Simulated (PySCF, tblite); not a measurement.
# C₅H₁₀BFSi: geometry, infrared bands and NMR shifts

Aim: predict the infrared bands and NMR shifts of C₅H₁₀BFSi (`F/C=C1/CCB[SiH2]C1`).

The runs use tblite 0.8.0 and PySCF 2.14.0, with density-fitted response routines of our own; the level of theory stands in each step. All values are computed, except where a source is named. Atoms count from 0, in the outputs and in this text.

## (1) Starting geometry

18 atoms, charge 0, multiplicity 1; geometry from: force field or distance geometry start.

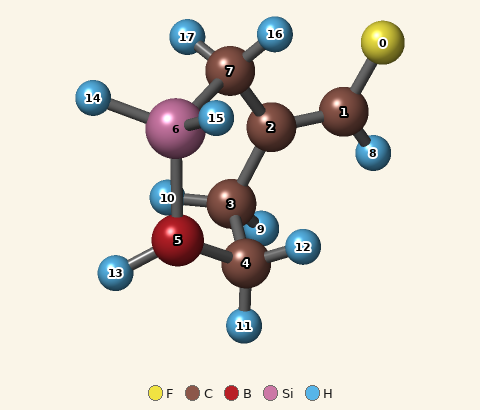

The starting geometry (fluorine yellow, carbon brown, boron red, silicon pink, hydrogen blue), atoms numbered.

## (2) Relaxing the molecule with GFN2-xTB

The job: settings as JSON, then the geometry in Å.

```
{"job": {"kind": "relax", "xc": "GFN2-xTB", "basis": "xTB"}, "charge": 0, "multiplicity": 1}
F      1.223000    -2.931500     0.563200
C      0.039200    -2.227300     0.458600
C      0.033100    -1.039700    -0.142500
C     -1.293600    -0.310600    -0.228000
C     -1.261300     0.710900     0.926000
B     -0.421800     1.902200     0.289200
Si     1.331500     1.412000    -0.406300
C      1.280700    -0.442300    -0.729400
H     -0.864500    -2.645800     0.888800
H     -2.144800    -1.008000    -0.027000
H     -1.420800     0.229800    -1.159300
H     -2.261600     1.001600     1.259700
H     -0.633200     0.285700     1.727400
H     -1.050300     2.711700    -0.312800
H      1.640100     2.120200    -1.667000
H      2.402200     1.734700     0.586800
H      2.160800    -0.868500    -0.230300
H      1.232400    -0.628800    -1.808700
```

On the command line:

```console
OMP_NUM_THREADS=1 python probes_run.py task.json out
```

One launch serves the whole session: the jobs run in the order shown.

What it wrote:

```text
step      E/eV     max force
  0    -637.53954    1.516
  1    -637.69737    1.016
  2    -637.83890    0.719
  3    -637.88693    0.831
  4    -637.92277    0.399
  5    -637.94136    0.280
  6    -637.95412    0.230
  7    -637.96221    0.209
  8    -637.97009    0.182
  9    -637.97626    0.210
 10    -637.98234    0.192
 11    -637.98713    0.165
 12    -637.99053    0.132
 13    -637.99303    0.137
 14    -637.99538    0.147
 15    -637.99804    0.139
 16    -638.00114    0.147
 17    -638.00442    0.143
 18    -638.00771    0.140
 19    -638.01116    0.163
 20    -638.01498    0.193
 21    -638.01915    0.194
 22    -638.02319    0.153
 23    -638.02678    0.162
 24    -638.03039    0.158
 25    -638.03502    0.209
 26    -638.04135    0.231
 27    -638.04857    0.196
 28    -638.05494    0.199
 29    -638.06028    0.183
 30    -638.06597    0.230
 31    -638.07287    0.270
 32    -638.07950    0.222
 33    -638.08454    0.257
 34    -638.09048    0.166
 35    -638.09634    0.210
 36    -638.10279    0.225
 37    -638.11125    0.278
 38    -638.11678    0.199
 39    -638.12094    0.164
 40    -638.12477    0.131
 41    -638.12811    0.142
 42    -638.13078    0.150
 43    -638.13343    0.155
 44    -638.13620    0.132
 45    -638.14047    0.097
 46    -638.14226    0.090
 47    -638.14437    0.103
 48    -638.14588    0.102
 49    -638.14793    0.106
 50    -638.15022    0.119
 51    -638.15300    0.123
 52    -638.15594    0.117
 53    -638.15885    0.099
 54    -638.16147    0.105
 55    -638.16401    0.131
 56    -638.16685    0.122
 57    -638.16987    0.116
 58    -638.17238    0.129
 59    -638.17406    0.157
 60    -638.17557    0.109
 61    -638.17701    0.090
 62    -638.17810    0.072
 63    -638.17900    0.068
 64    -638.17977    0.067
 65    -638.18056    0.068
 66    -638.18135    0.059
 67    -638.18206    0.053
 68    -638.18274    0.057
 69    -638.18353    0.060
 70    -638.18440    0.065
 71    -638.18519    0.062
 72    -638.18580    0.053
 73    -638.18634    0.053
 74    -638.18690    0.053
 75    -638.18757    0.065
 76    -638.18830    0.064
 77    -638.18902    0.067
 78    -638.18969    0.058
 79    -638.19031    0.055
 80    -638.19086    0.054
 81    -638.19132    0.043
 82    -638.19169    0.051
 83    -638.19199    0.042
 84    -638.19219    0.034
 85    -638.19233    0.027
 86    -638.19243    0.018
 87    -638.19251    0.020
 88    -638.19257    0.020
 89    -638.19263    0.020
 90    -638.19271    0.022
 91    -638.19278    0.017
 92    -638.19284    0.016
 93    -638.19290    0.017
 94    -638.19297    0.017
 95    -638.19305    0.022
 96    -638.19311    0.020
 97    -638.19315    0.017
 98    -638.19319    0.015
 99    -638.19324    0.020
100    -638.19334    0.031
101    -638.19348    0.034
102    -638.19361    0.029
103    -638.19371    0.023
104    -638.19379    0.027
105    -638.19391    0.031
106    -638.19407    0.032
107    -638.19427    0.038
108    -638.19445    0.029
109    -638.19458    0.027
110    -638.19468    0.022
111    -638.19477    0.027
112    -638.19488    0.029
113    -638.19499    0.027
114    -638.19509    0.024
115    -638.19518    0.023
116    -638.19526    0.022
117    -638.19534    0.021
118    -638.19542    0.018
119    -638.19547    0.015
120    -638.19551    0.011
121    -638.19553    0.010
122    -638.19554    0.009
```

Along the way: (not every step is listed)

```csv
step,energy from step 0 (eV),largest force (eV/Å)
0,0.0000,1.5158
1,-0.1578,1.0161
2,-0.2994,0.7194
3,-0.3474,0.8311
4,-0.3832,0.3990
5,-0.4018,0.2795
6,-0.4146,0.2298
7,-0.4227,0.2094
8,-0.4306,0.1825
18,-0.4682,0.1400
28,-0.5154,0.1987
38,-0.5772,0.1994
48,-0.6063,0.1025
58,-0.6328,0.1286
68,-0.6432,0.0565
78,-0.6502,0.0577
88,-0.6530,0.0205
98,-0.6536,0.0149
108,-0.6549,0.0295
117,-0.6558,0.0210
118,-0.6559,0.0180
119,-0.6559,0.0146
120,-0.6560,0.0108
121,-0.6560,0.0100
122,-0.6560,0.0090
```

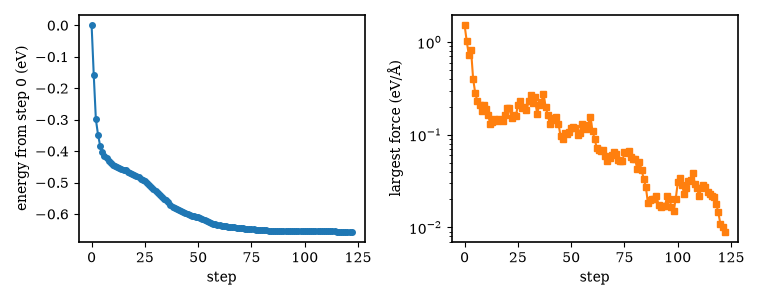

Energy and largest force along the relaxation.

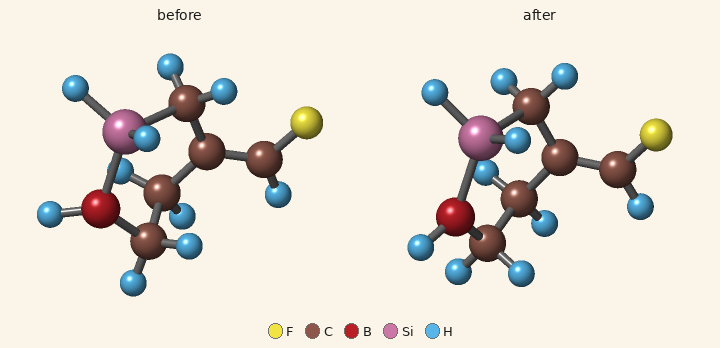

The geometry before (left) and after (right).

Distances of close pairs at the start and the end, largest changes first:

```csv
bond,before (Å),after (Å),change (Å)
Si6–C7,1.883,1.926,+0.043
F0–C1,1.381,1.355,-0.027
C3–H9,1.119,1.093,-0.026
Si6–H15,1.496,1.475,-0.021
C4–B5,1.590,1.570,-0.020
C2–C7,1.503,1.487,-0.016
B5–H13,1.189,1.173,-0.015
C2–C3,1.516,1.502,-0.014
```

The end geometry stands in the next job.

## (3) Vibrational analysis with GFN2-xTB

The job: settings as JSON, then the geometry in Å.

```
{"job": {"kind": "ir", "xc": "GFN2-xTB", "basis": "xTB"}, "charge": 0, "multiplicity": 1}
F      1.514412    -2.612569     0.856410
C      0.285764    -2.062372     0.703932
C      0.048517    -1.082032    -0.155160
C     -1.324302    -0.479700    -0.244110
C     -1.442912     0.811486     0.591807
B     -0.333145     1.904337     0.391697
Si     1.385890     1.340983    -0.364191
C      1.102678    -0.455988    -0.996235
H     -0.439877    -2.530581     1.352208
H     -2.070349    -1.201956     0.095691
H     -1.540864    -0.241401    -1.288083
H     -2.458744     1.202549     0.480554
H     -1.365105     0.532937     1.652239
H     -0.563319     2.985033     0.785831
H      1.934505     2.095775    -1.506625
H      2.474331     1.269431     0.628438
H      2.017680    -1.043074    -0.962638
H      0.766079    -0.426539    -2.033422
```

What it wrote:

```text
mode    cm-1     km/mol
  1      60.7      0.09
  2      73.1      0.22
  3     158.3      1.92
  4     233.8      5.91
  5     245.0      1.37
  6     316.5     11.24
  7     356.2     28.95
  8     372.3      6.43
  9     411.6      9.27
 10     515.9     15.25
 11     534.9      2.19
 12     559.8      0.60
 13     614.2     11.40
 14     631.7     61.80
 15     689.7     55.40
 16     729.9    126.34
 17     740.9     26.11
 18     779.9     87.42
 19     789.0    107.20
 20     802.6    165.64
 21     846.5      9.44
 22     892.7     19.59
 23     920.0      3.52
 24    1038.1     62.48
 25    1062.5     73.41
 26    1091.3      8.76
 27    1112.7     36.79
 28    1143.4     32.82
 29    1191.5     20.40
 30    1204.5     10.14
 31    1227.2     18.94
 32    1280.6      1.66
 33    1305.9     35.16
 34    1338.0      0.40
 35    1439.0     19.45
 36    1468.9      1.68
 37    1495.1      2.91
 38    1726.0     27.09
 39    2165.3    480.81
 40    2177.5    214.27
 41    2624.9    130.98
 42    2896.3     17.25
 43    2953.2     36.28
 44    2964.0     26.72
 45    2972.4     45.12
 46    2978.8     53.62
 47    3023.1     17.07
 48    3077.5     31.92
```

Hardware: 1 thread of Intel Xeon Platinum 8259CL at 2.50GHz, shared host.

Which atoms move in the most intense modes:

```csv
cm⁻¹,km/mol,atoms
730,126.3,"Si6 21 %, H8 20 %, C7 13 %, H14 10 %"
780,87.4,"H8 25 %, C7 16 %, H16 12 %, H14 11 %"
789,107.2,"H8 25 %, H15 25 %, H14 19 %, H17 10 %"
803,165.6,"H15 18 %, H14 17 %, C7 14 %, H17 14 %"
1062,73.4,"C1 22 %, F0 16 %, H12 15 %, H9 15 %"
2165,480.8,"H14 58 %, H15 38 %"
2178,214.3,"H15 59 %, H14 39 %"
2625,131.0,H13 92 %
```

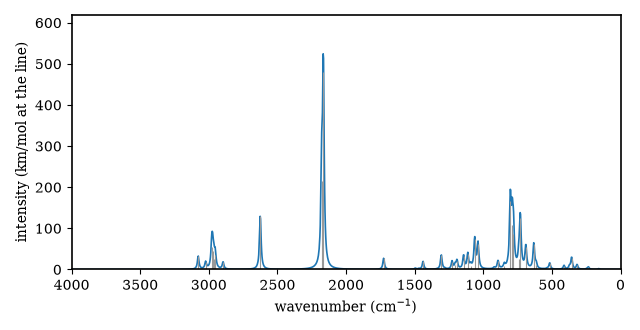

The infrared spectrum from these modes, unscaled. Lines are broadened to a width of 14 cm⁻¹ (Lorentzian).

## (4) Nuclear shieldings: PBE0/pcSseg-1

The job, as its differences from that of step 3:

```diff
@@ -1,2 +1,2 @@
-{"job": {"kind": "ir", "xc": "GFN2-xTB", "basis": "xTB"}, "charge": 0, "multiplicity": 1}
+{"job": {"kind": "nmr", "xc": "PBE0", "basis": "pcSseg-1"}, "charge": 0, "multiplicity": 1}
 F      1.514412    -2.612569     0.856410
```

Method: GIAO PBE0/pcSseg-1 NMR shielding, non-relativistic, gas phase.

What it wrote:

```text
coarse grid: 15432 points
cycle   1  E = -610.0382321021  dE =  8.862e-01  |g| = 5.254e-01  |ddm| = 3.811e+00
cycle   2  E = -610.0040827920  dE =  3.415e-02  |g| = 6.786e-01  |ddm| = 9.756e-01
cycle   3  E = -610.0964541953  dE = -9.237e-02  |g| = 9.116e-02  |ddm| = 5.961e-01
cycle   4  E = -610.0980715691  dE = -1.617e-03  |g| = 4.471e-02  |ddm| = 1.264e-01
cycle   5  E = -610.0985148260  dE = -4.433e-04  |g| = 1.087e-02  |ddm| = 4.649e-02
cycle   6  E = -610.0985351595  dE = -2.033e-05  |g| = 4.277e-03  |ddm| = 1.337e-02
cycle   7  E = -610.0985392600  dE = -4.101e-06  |g| = 4.936e-04  |ddm| = 4.855e-03
final grid: 144504 points
cycle   8  E = -610.1507906692  dE = -4.335e-05  |g| = 8.104e-03  |ddm| = 3.160e-02
cycle   9  E = -610.1507799222  dE =  1.075e-05  |g| = 1.072e-02  |ddm| = 1.807e-02
cycle  10  E = -610.1508072214  dE = -2.730e-05  |g| = 1.634e-03  |ddm| = 1.090e-02
cycle  11  E = -610.1508077508  dE = -5.294e-07  |g| = 3.315e-04  |ddm| = 1.785e-03
cycle  12  E = -610.1508077748  dE = -2.393e-08  |g| = 1.157e-04  |ddm| = 3.685e-04
cycle  13  E = -610.1508077773  dE = -2.565e-09  |g| = 3.475e-05  |ddm| = 1.132e-04
cycle  14  E = -610.1508077776  dE = -2.506e-10  |g| = 6.910e-06  |ddm| = 3.922e-05
converged SCF energy = -610.1508077776

GIAO shielding tensors (ppm)
atom      isotropic    diamagn.    paramagn.     s11        s22        s33       span
  0 F      306.439     473.221    -166.782    222.539    299.398    397.379    174.840
  1 C       34.734     248.171    -213.437    -48.353     70.822     81.732    130.085
  2 C       55.362     263.911    -208.549    -48.952     56.348    158.689    207.641
  3 C      154.799     245.905     -91.106    141.355    151.799    171.242     29.888
  4 C      138.106     250.956    -112.850    109.991    132.932    171.394     61.404
  5 B      -14.698     194.207    -208.904   -127.108    -54.522    137.537    264.645
  6 Si     427.920     879.631    -451.710    380.297    419.251    484.212    103.915
  7 C      174.551     249.472     -74.921    154.899    176.799    191.955     37.056
  8 H       24.761      31.146      -6.385     21.537     24.399     28.348      6.811
  9 H       29.187      31.430      -2.243     24.522     28.425     34.614     10.093
 10 H       29.701      31.035      -1.334     25.943     28.846     34.314      8.371
 11 H       28.625      29.407      -0.783     23.739     27.390     34.744     11.006
 12 H       30.343      30.743      -0.400     25.250     30.018     35.761     10.510
 13 H       21.457      29.112      -7.654     11.533     25.685     27.154     15.621
 14 H       27.426      28.121      -0.695     23.660     25.385     33.232      9.573
 15 H       27.512      28.280      -0.768     23.609     26.510     32.417      8.807
 16 H       28.885      30.674      -1.789     24.322     28.335     33.997      9.675
 17 H       30.303      30.311      -0.008     25.780     28.278     36.850     11.070
```

Wall time 49 s (1 thread of Intel Xeon Platinum 8259CL at 2.50GHz, shared host); peak memory 0.86 GiB.

Shifts follow as δ = σ(reference) − σ, with reference shieldings (ppm) from runs at the same level and on the same kind of geometry: 1H TMS 31.72, 13C TMS 186.9, 29Si TMS 349.2, 19F CFCl3 170.9, 11B BF3·OEt2 100.1. The references are single molecules in the gas phase, so shifts against H2O, NH3, PH3, H3PO4 or CFCl3 are not on the usual liquid scales and can be off by tens of ppm. Atoms listed in one row are averaged.

```csv
atoms,environment,σ (ppm),δ (ppm),δ scaled to CDCl3
C1,alkene CH,34.7,152.2,146.6
C2,fully substituted alkene carbon,55.4,131.6,126.5
C4,sp3 CH2 bonded to B,138.1,48.8,45.7
C3,allylic sp3 CH2,154.8,32.1,29.4
C7,allylic sp3 CH2 bonded to Si,174.6,12.4,10.2
H13,"hydrogen on a boron bonded to C, Si, in a 6-membered ring",21.46,10.26,–
H8,hydrogen on an alkene CH,24.76,6.96,6.66
"H14, H15","hydrogen on a silicon bonded to C, B, in a 6-membered ring",27.47,4.25,–
"H9, H10",hydrogen on an allylic sp3 CH2,29.44,2.27,2.25
"H11, H12",hydrogen on an sp3 CH2 bonded to B,29.48,2.23,2.21
"H16, H17",hydrogen on an allylic sp3 CH2 bonded to Si,29.59,2.12,2.11
F0,vinylic fluorine,306.4,-135.5,–
B5,"boron bonded to C, Si, H, in a 6-membered ring",-14.7,114.8,–
Si6,"silicon bonded to C, B, 2 H, in a 6-membered ring",427.9,-78.8,–
```

The scaled column applies a straight-line fit of computed shieldings to shifts measured in CDCl3, and one for carbons that bear F (root-mean-square error 0.16 ppm for H, 1.9 ppm for C).

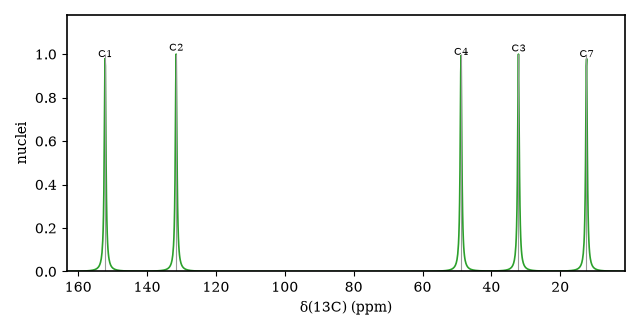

13C lines at the computed shifts, without couplings. Lines are broadened to a width of 0.56 ppm (Lorentzian).

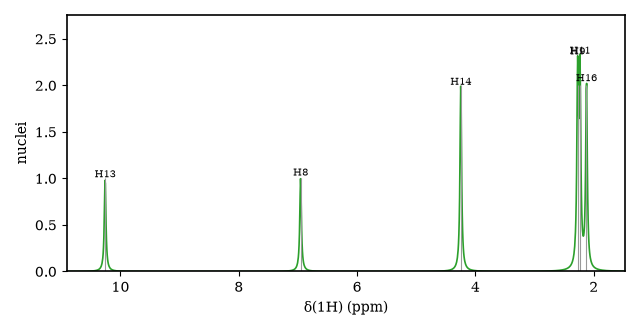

1H lines at the computed shifts, without couplings. Lines are broadened to a width of 0.03 ppm (Lorentzian).

Charges from the same density, by scheme (e):

```csv
atoms,Mulliken,IAO,Hirshfeld,ESP fit
F0,-0.29,-0.28,-0.10,-0.15
C1,0.33,0.09,0.02,-0.09
C2,-0.46,-0.03,-0.02,-0.11
C3,-0.09,-0.25,-0.07,-0.16
C4,-0.44,-0.39,-0.14,0.08
B5,0.01,-0.07,0.10,0.19
Si6,0.49,0.59,0.26,0.26
C7,-0.39,-0.53,-0.16,-0.16
```

ESP fit charges:

F0 -0.15; C1 -0.09; C2 -0.11; C3 -0.16; C4 0.08; B5 0.19; Si6 0.26; C7 -0.16; H8 0.18; H9 0.05; H10 0.09; H11 -0.02; H12 0.02; H13 -0.14; H14 -0.12; H15 -0.09; H16 0.10; H17 0.07

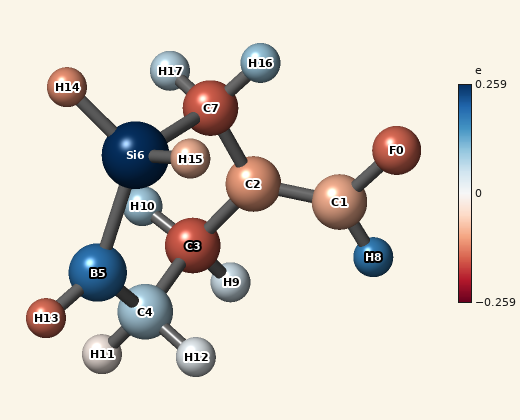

ESP fit charges, as colours on the atoms.

Mayer bond orders: F0–C1 0.93, C1–C2 1.84, C2–C3 1.02, C3–C4 1.02, C4–B5 1.01, B5–Si6 0.96, Si6–C7 0.86, C7–C2 1.03.

Ring of atoms C2, C3, C4, B5, Si6, C7: NICS(0) 2.0, NICS(1) -1.1, NICS(1)zz 3.4 ppm (means of both faces; NICS(1) differs between them: -2.5 and 0.3).

## (5) Outcome

```
                                                              quantity                                    value
                             strongest single infrared mode (GFN2-xTB)                    2165 cm⁻¹, 481 km/mol
                                          zero-point energy (GFN2-xTB)                            84.7 kcal/mol
                                13C shifts against TMS (PBE0/pcSseg-1)       152.2, 131.6, 48.8, 32.1, 12.4 ppm
1H shifts against TMS (PBE0/pcSseg-1, means over atoms taken as alike)  10.26, 6.96, 4.25, 2.27, 2.23, 2.12 ppm
                              19F shifts against CFCl3 (PBE0/pcSseg-1)                               -135.5 ppm
                           11B shifts against BF3·OEt2 (PBE0/pcSseg-1)                                114.8 ppm
                               29Si shifts against TMS (PBE0/pcSseg-1)                                -78.8 ppm
```

**Reading.** Over 122 steps the energy fell by 0.656 eV; of the close pairs, Si6–C7 changed most, 1.883 to 1.926 Å. All 48 modes are real, so the xTB geometry is a minimum. The strongest single mode, at 2165 cm⁻¹, moves mainly H14 and H15. GFN2-xTB is a fitted tight-binding method: band positions and strengths are rough. Its intensities can rank the bands wrongly. At PBE0/pcSseg-1: The widest tensor belongs to B5: span 265 ppm, with a paramagnetic part of -209 ppm.
